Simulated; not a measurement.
# Geometry relaxation, with input and output: C₂H₃Cl₂FSi

The run: geometry relaxation of C₂H₃Cl₂FSi. Method and program: RKS PBE0-D4/def2-SVP.

Figures and captions count atoms from 1; the log counts them from 0 in places.

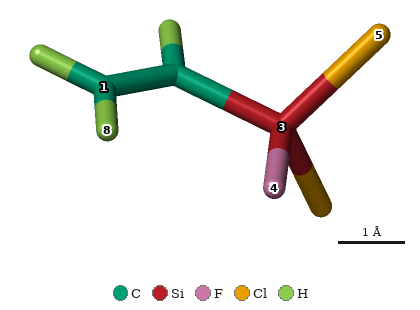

Figure 1. The starting structure (stick view, seen at a tilt; atoms are numbered from 1 in the order of the input). Bond lengths as drawn: Cl–Si 2.06 Å, C–C 1.35 Å, C–H 1.10 to 1.11 Å, C–Si 1.85 Å and F–Si 1.63 Å.

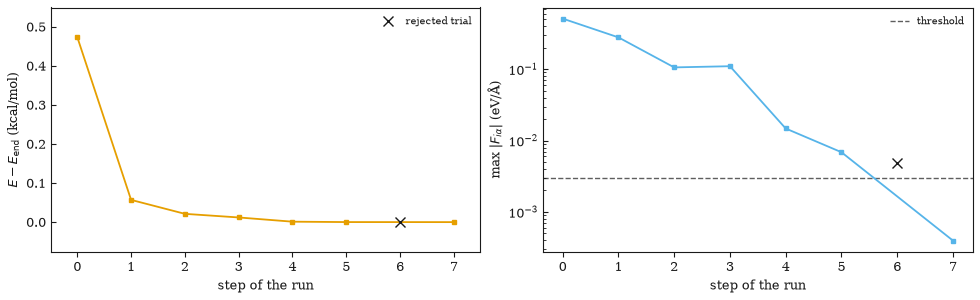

Figure 2. Progress of the relaxation, step by step (the first geometry is step 0 here and step 1 in the log).

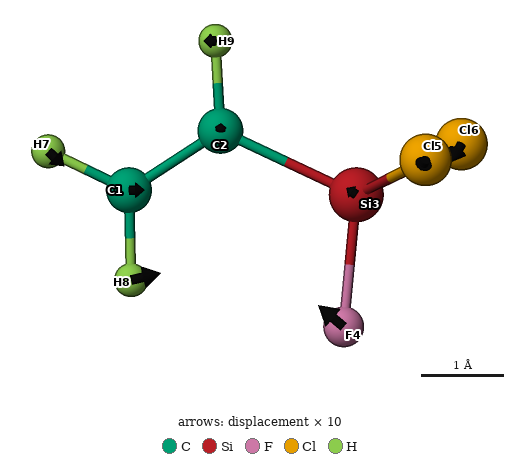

Figure 3. The starting structure with the displacements as black arrows, magnified 10 times (ball-and-stick view, seen at a tilt). The two geometries are laid on each other by the best rigid fit. The largest move after the best rigid fit is that of F4, 0.041 Å. Largest moves by element: F 0.041 Å, H 0.038 Å, Cl 0.027 Å, C 0.020 Å, Si 0.015 Å. Among the contacts that change: Si3–F4 1.630 → 1.614 Å, Si3–Cl5 2.060 → 2.044 Å, C2–Si3 1.849 → 1.837 Å, C1–C2 1.348 → 1.338 Å. Over 7 geometry steps the energy falls by 0.47 kcal/mol. Largest force component: 0.51 eV/Å at the start, 0.0004 eV/Å at the end. The line search rejected the trial step at point 6 (counted from 0) and went back. (Atoms are counted from 1 in the order of the input.)

The input and output of the run follow.

### Input
```yaml
crystal:
  periodic: [false, false, false]
  atoms:
    - { symbol: C, position_ang: [1.22044, -0.915497, 0.551594] }
    - { symbol: C, position_ang: [0.524604, 0.238823, 0.509495] }
    - { symbol: Si, position_ang: [-0.963595, 0.452682, -0.566019] }
    - { symbol: F, position_ang: [-1.243806, -0.933941, -1.376111] }
    - { symbol: Cl, position_ang: [-0.6906, 1.951445, -1.953007] }
    - { symbol: Cl, position_ang: [-2.642269, 0.888331, 0.546081] }
    - { symbol: H, position_ang: [2.108824, -1.033415, 1.195341] }
    - { symbol: H, position_ang: [0.932559, -1.789848, -0.055881] }
    - { symbol: H, position_ang: [0.842343, 1.095121, 1.131507] }
basis:
  gaussian: { orbitals: def2-SVP }
hamiltonian:
  xc: pbe0
  dispersion: d4
output:
  forces: true
relax:
  f_tol: 0.003
  max_steps: 120
```

Command:
```bash
dft run input.yaml --threads 1 --pin off --max-ram 2560MiB --backend cpu --events-out ev --progress --plain --runs-dir out
```

### The program's output
```
The last accepted step is kept in [file] (removed where the run ends without a failure and the disk answers)
Engine: dft, aarch64-unknown-linux-gnu
Functional definition: PBE0
  parameter a = 0.25
  parameter kappa = 0.804
  parameter beta = 0.06672455060314922
  exchange = (1 - a)*pbe_x(kappa = kappa, mu = beta*pi^2/3) + a*exact_x
  correlation = pbe_c(beta = beta)
1149 factors; integrals over basis functions are off by at most 3.3e-4 eV
mean field evaluation 1: about -37731.3767 eV, gradient 4.5e1 eV
mean field evaluation 2: about -37729.1295 eV, gradient 5.7e1 eV
mean field evaluation 4: about -37736.0189 eV, gradient 2.4e0 eV
mean field evaluation 8: about -37736.0433 eV, gradient 2.8e-2 eV
mean field -37736.04330931 eV, -1386.7740132085 hartree, gradient 6.9e-5 eV, S^2 0.000000; 0 other end points of the search recorded, 0 dependent functions left out
the calculation of the forces begins
reference -37736.04333332 eV, -1386.7740140906 hartree; 36, 36 occupied and 75, 75 virtual orbitals, 1149 factors
relax step   1: F+E_penalty+E_count = -37736.28610595 eV  Δ(F+E_penalty+E_count) = +0.000e0 eV  max|allowed force component| = 5.118e-1 eV/Å  Δτ_max = 0.0000 Å  (25 SCF iters, accepted)
these checks for a lower state are left out or cut short: starts, cluster_reference, orbital_swaps, neighbouring_geometries, increment
1149 factors; integrals over basis functions are off by at most 3.3e-4 eV
mean field evaluation 16: about -37736.0441 eV, gradient 1.6e0 eV
mean field -37736.06029371 eV, -1386.7746373735 hartree, gradient 1.6e-5 eV, S^2 0.000000; 0 other end points of the search recorded, 0 dependent functions left out
the calculation of the forces begins
reference -37736.06031755 eV, -1386.7746382496 hartree; 36, 36 occupied and 75, 75 virtual orbitals, 1149 factors
relax step   2: F+E_penalty+E_count = -37736.30417620 eV  Δ(F+E_penalty+E_count) = -1.807e-2 eV  max|allowed force component| = 2.793e-1 eV/Å  Δτ_max = 0.0219 Å  (30 SCF iters, accepted)
these checks for a lower state are left out or cut short: starts, cluster_reference, orbital_swaps, neighbouring_geometries, increment
1149 factors; integrals over basis functions are off by at most 3.3e-4 eV
mean field -37736.06164367 eV, -1386.7746869835 hartree, gradient 1.5e-5 eV, S^2 0.000000; 0 other end points of the search recorded, 0 dependent functions left out
the calculation of the forces begins
reference -37736.06166749 eV, -1386.7746878588 hartree; 36, 36 occupied and 75, 75 virtual orbitals, 1149 factors
relax step   3: F+E_penalty+E_count = -37736.30572516 eV  Δ(F+E_penalty+E_count) = -1.549e-3 eV  max|allowed force component| = 1.061e-1 eV/Å  Δτ_max = 0.0166 Å  (30 SCF iters, accepted)
these checks for a lower state are left out or cut short: starts, cluster_reference, orbital_swaps, neighbouring_geometries, increment
1149 factors; integrals over basis functions are off by at most 3.3e-4 eV
mean field evaluation 32: about -37736.0621 eV, gradient 9.7e-2 eV
mean field -37736.06209961 eV, -1386.7747037391 hartree, gradient 1.5e-5 eV, S^2 0.000000; 0 other end points of the search recorded, 0 dependent functions left out
the calculation of the forces begins
reference -37736.06212345 eV, -1386.7747046151 hartree; 36, 36 occupied and 75, 75 virtual orbitals, 1149 factors
relax step   4: F+E_penalty+E_count = -37736.30612657 eV  Δ(F+E_penalty+E_count) = -4.014e-4 eV  max|allowed force component| = 1.102e-1 eV/Å  Δτ_max = 0.0094 Å  (30 SCF iters, accepted)
these checks for a lower state are left out or cut short: starts, cluster_reference, orbital_swaps, neighbouring_geometries, increment
1149 factors; integrals over basis functions are off by at most 3.3e-4 eV
mean field -37736.06255156 eV, -1386.7747203480 hartree, gradient 1.8e-5 eV, S^2 0.000000; 0 other end points of the search recorded, 0 dependent functions left out
the calculation of the forces begins
reference -37736.06257539 eV, -1386.7747212238 hartree; 36, 36 occupied and 75, 75 virtual orbitals, 1149 factors
relax step   5: F+E_penalty+E_count = -37736.30659628 eV  Δ(F+E_penalty+E_count) = -4.697e-4 eV  max|allowed force component| = 1.477e-2 eV/Å  Δτ_max = 0.0051 Å  (24 SCF iters, accepted)
these checks for a lower state are left out or cut short: starts, cluster_reference, orbital_swaps, neighbouring_geometries, increment
1149 factors; integrals over basis functions are off by at most 3.3e-4 eV
mean field -37736.06262339 eV, -1386.7747229876 hartree, gradient 1.1e-5 eV, S^2 0.000000; 0 other end points of the search recorded, 0 dependent functions left out
the calculation of the forces begins
reference -37736.06264722 eV, -1386.7747238634 hartree; 36, 36 occupied and 75, 75 virtual orbitals, 1149 factors
relax step   6: F+E_penalty+E_count = -37736.30663913 eV  Δ(F+E_penalty+E_count) = -4.285e-5 eV  max|allowed force component| = 6.871e-3 eV/Å  Δτ_max = 0.0032 Å  (24 SCF iters, accepted)
these checks for a lower state are left out or cut short: starts, cluster_reference, orbital_swaps, neighbouring_geometries, increment
1149 factors; integrals over basis functions are off by at most 3.3e-4 eV
mean field -37736.06262148 eV, -1386.7747229174 hartree, gradient 4.1e-5 eV, S^2 0.000000; 0 other end points of the search recorded, 0 dependent functions left out
the calculation of the forces begins
reference -37736.06264531 eV, -1386.7747237933 hartree; 36, 36 occupied and 75, 75 virtual orbitals, 1149 factors
relax step   7: F+E_penalty+E_count = -37736.30663597 eV  Δ(F+E_penalty+E_count) = +3.161e-6 eV  max|allowed force component| = 4.834e-3 eV/Å  Δτ_max = 0.0022 Å  (20 SCF iters, rejected (line search))
these checks for a lower state are left out or cut short: starts, cluster_reference, orbital_swaps, neighbouring_geometries, increment
1149 factors; integrals over basis functions are off by at most 3.3e-4 eV
mean field -37736.06263383 eV, -1386.7747233714 hartree, gradient 3.0e-5 eV, S^2 0.000000; 0 other end points of the search recorded, 0 dependent functions left out
the calculation of the forces begins
reference -37736.06265767 eV, -1386.7747242473 hartree; 36, 36 occupied and 75, 75 virtual orbitals, 1149 factors
relax step   8: F+E_penalty+E_count = -37736.30664406 eV  Δ(F+E_penalty+E_count) = -4.924e-6 eV  max|allowed force component| = 3.967e-4 eV/Å  Δτ_max = 0.0010 Å  (20 SCF iters, accepted)
1149 factors; integrals over basis functions are off by at most 3.3e-4 eV
mean field evaluation 64: about -37736.0513 eV, gradient 2.7e-1 eV
mean field -37736.06263383 eV, -1386.7747233714 hartree, gradient 3.0e-5 eV, S^2 0.000000; 1 other end points of the search recorded, 0 dependent functions left out
the calculation of the forces begins
reference -37736.06265767 eV, -1386.7747242473 hartree; 36, 36 occupied and 75, 75 virtual orbitals, 1149 factors
Total energy: -37736.30666789 eV, -1386.7836914577 hartree
Atom 0 at     1.204585    -0.906057     0.544959 Å, force    -0.000186    -0.000019    -0.000109 eV/Å
Atom 1 at     0.527895     0.247964     0.512327 Å, force     0.000397    -0.000064     0.000218 eV/Å
Atom 2 at    -0.951796     0.453197    -0.556739 Å, force    -0.000119     0.000068    -0.000096 eV/Å
Atom 3 at    -1.211130    -0.927050    -1.351697 Å, force    -0.000040     0.000145    -0.000036 eV/Å
Atom 4 at    -0.696385     1.931418    -1.945684 Å, force    -0.000083    -0.000099     0.000113 eV/Å
Atom 5 at    -2.632501     0.869356     0.530256 Å, force     0.000146    -0.000152    -0.000106 eV/Å
Atom 6 at     2.087942    -1.038949     1.178622 Å, force    -0.000135     0.000075    -0.000014 eV/Å
Atom 7 at     0.902939    -1.766572    -0.061260 Å, force     0.000006    -0.000167     0.000048 eV/Å
Atom 8 at     0.856951     1.090395     1.132216 Å, force     0.000013     0.000212    -0.000019 eV/Å
Dipole moment:     0.394623    -0.063659     0.281197 e Å
```

### Trajectory as extended XYZ (Å, eV, eV/Å), 8 frames, from step=1 to step=8
```
9
Properties=species:S:1:pos:R:3:forces:R:3 step=1 energy=-37736.28611
C     1.2204   -0.9155    0.5516   -0.1933   0.2967  -0.0283
C     0.5246    0.2388    0.5095    0.2085  -0.2796   0.0310
Si   -0.9636    0.4527   -0.5660   -0.0723  -0.2268  -0.1446
F    -1.2438   -0.9339   -1.3761    0.1032   0.5118   0.2980
Cl   -0.6906    1.9514   -1.9530   -0.0622  -0.2577   0.2182
Cl   -2.6423    0.8883    0.5461    0.2615  -0.0788  -0.2046
H     2.1088   -1.0334    1.1953   -0.2359   0.0385  -0.1633
H     0.9326   -1.7898   -0.0559    0.0556   0.2295   0.1460
H     0.8423    1.0951    1.1315   -0.0651  -0.2337  -0.1523
9
Properties=species:S:1:pos:R:3:forces:R:3 step=2 energy=-37736.30418
C     1.2134   -0.9084    0.5462   -0.0317   0.0138   0.0149
C     0.5278    0.2415    0.5096   -0.0181  -0.0001  -0.0078
Si   -0.9564    0.4529   -0.5592    0.0302  -0.2793  -0.1066
F    -1.2320   -0.9285   -1.3647    0.0711   0.2531   0.1671
Cl   -0.6964    1.9341   -1.9410    0.0131   0.0236  -0.0336
Cl   -2.6294    0.8811    0.5313   -0.0269  -0.0069   0.0260
H     2.0944   -1.0332    1.1882   -0.0483   0.0038  -0.0522
H     0.9193   -1.7747   -0.0588    0.0196   0.0551   0.0300
H     0.8478    1.0890    1.1313   -0.0090  -0.0632  -0.0378
9
Properties=species:S:1:pos:R:3:forces:R:3 step=3 energy=-37736.30572
C     1.2020   -0.9087    0.5504    0.0774   0.0114  -0.0787
C     0.5234    0.2431    0.5133   -0.0356   0.0490   0.0001
Si   -0.9537    0.4544   -0.5585    0.0166  -0.1061  -0.0054
F    -1.2194   -0.9264   -1.3541    0.0104   0.0558   0.0235
Cl   -0.6884    1.9301   -1.9465   -0.0077   0.0131  -0.0060
Cl   -2.6283    0.8721    0.5348   -0.0292   0.0181  -0.0014
H     2.0928   -1.0317    1.1753   -0.0192  -0.0209   0.0351
H     0.9114   -1.7674   -0.0631   -0.0242  -0.0198   0.0206
H     0.8488    1.0882    1.1312    0.0114  -0.0007   0.0122
9
Properties=species:S:1:pos:R:3:forces:R:3 step=4 energy=-37736.30613
C     1.2032   -0.9040    0.5439    0.0200  -0.0208   0.0068
C     0.5264    0.2503    0.5134    0.0707  -0.0773   0.0230
Si   -0.9489    0.4493   -0.5558   -0.1102   0.0858  -0.0469
F    -1.2133   -0.9287   -1.3526    0.0197  -0.0057   0.0126
Cl   -0.6955    1.9297   -1.9448    0.0055  -0.0184   0.0074
Cl   -2.6309    0.8712    0.5294    0.0140  -0.0133  -0.0050
H     2.0875   -1.0381    1.1764   -0.0064   0.0055   0.0008
H     0.9030   -1.7657   -0.0624   -0.0039   0.0224   0.0034
H     0.8570    1.0898    1.1356   -0.0094   0.0217  -0.0022
9
Properties=species:S:1:pos:R:3:forces:R:3 step=5 energy=-37736.30660
C     1.2053   -0.9053    0.5437    0.0021  -0.0148   0.0110
C     0.5263    0.2470    0.5121    0.0052   0.0060   0.0010
Si   -0.9525    0.4529   -0.5566   -0.0064   0.0010  -0.0065
F    -1.2140   -0.9266   -1.3518   -0.0009  -0.0048  -0.0016
Cl   -0.6925    1.9298   -1.9461   -0.0068   0.0028   0.0011
Cl   -2.6315    0.8703    0.5324   -0.0014   0.0037  -0.0049
H     2.0877   -1.0370    1.1787    0.0082   0.0005   0.0013
H     0.9058   -1.7667   -0.0619   -0.0034  -0.0026  -0.0082
H     0.8539    1.0892    1.1326    0.0035   0.0082   0.0068
9
Properties=species:S:1:pos:R:3:forces:R:3 step=6 energy=-37736.30664
C     1.2050   -0.9059    0.5450   -0.0059  -0.0057  -0.0069
C     0.5278    0.2478    0.5126   -0.0024  -0.0003  -0.0022
Si   -0.9518    0.4529   -0.5567    0.0006   0.0038   0.0018
F    -1.2119   -0.9270   -1.3516    0.0008  -0.0040  -0.0010
Cl   -0.6956    1.9308   -1.9459   -0.0006   0.0006   0.0005
Cl   -2.6323    0.8696    0.5304    0.0002   0.0005  -0.0003
H     2.0883   -1.0389    1.1786   -0.0002  -0.0005  -0.0003
H     0.9030   -1.7660   -0.0620    0.0052   0.0039   0.0060
H     0.8561    1.0904    1.1326    0.0022   0.0018   0.0024
9
Properties=species:S:1:pos:R:3:forces:R:3 step=7 energy=-37736.30664 accepted=F
C     1.2047   -0.9060    0.5450   -0.0029  -0.0024  -0.0027
C     0.5278    0.2479    0.5126   -0.0024  -0.0011  -0.0006
Si   -0.9517    0.4531   -0.5568   -0.0009   0.0016   0.0023
F    -1.2113   -0.9269   -1.3520    0.0005  -0.0020  -0.0005
Cl   -0.6957    1.9313   -1.9456   -0.0001  -0.0002   0.0008
Cl   -2.6325    0.8692    0.5301   -0.0007   0.0005  -0.0002
H     2.0891   -1.0384    1.1773   -0.0021  -0.0013   0.0023
H     0.9019   -1.7669   -0.0604    0.0048   0.0034   0.0001
H     0.8562    1.0904    1.1326    0.0038   0.0016  -0.0016
9
Properties=species:S:1:pos:R:3:forces:R:3 step=8 energy=-37736.30664
C     1.2046   -0.9061    0.5450   -0.0002   0.0000  -0.0001
C     0.5279    0.2480    0.5123    0.0004  -0.0001   0.0002
Si   -0.9518    0.4532   -0.5567   -0.0001   0.0001  -0.0001
F    -1.2111   -0.9271   -1.3517    0.0000   0.0001   0.0000
Cl   -0.6964    1.9314   -1.9457   -0.0001  -0.0001   0.0001
Cl   -2.6325    0.8694    0.5303    0.0001  -0.0002  -0.0001
H     2.0879   -1.0389    1.1786   -0.0001   0.0001   0.0000
H     0.9029   -1.7666   -0.0613    0.0000  -0.0002   0.0000
H     0.8570    1.0904    1.1322    0.0000   0.0002   0.0000
```

### Key numbers

| quantity | value |
| --- | --- |
| outcome | converged |
| total energy | −37736.3067 eV |
| mean-field energy | −37736.0627 eV |
| largest force (length of the vector) at the end | under 0.001 eV/Å |
| hardware | 1 thread of Arm Neoverse V2, 112 GiB of memory available, shared host |
| wall time | 56 s |
| peak memory | 0.26 GiB |
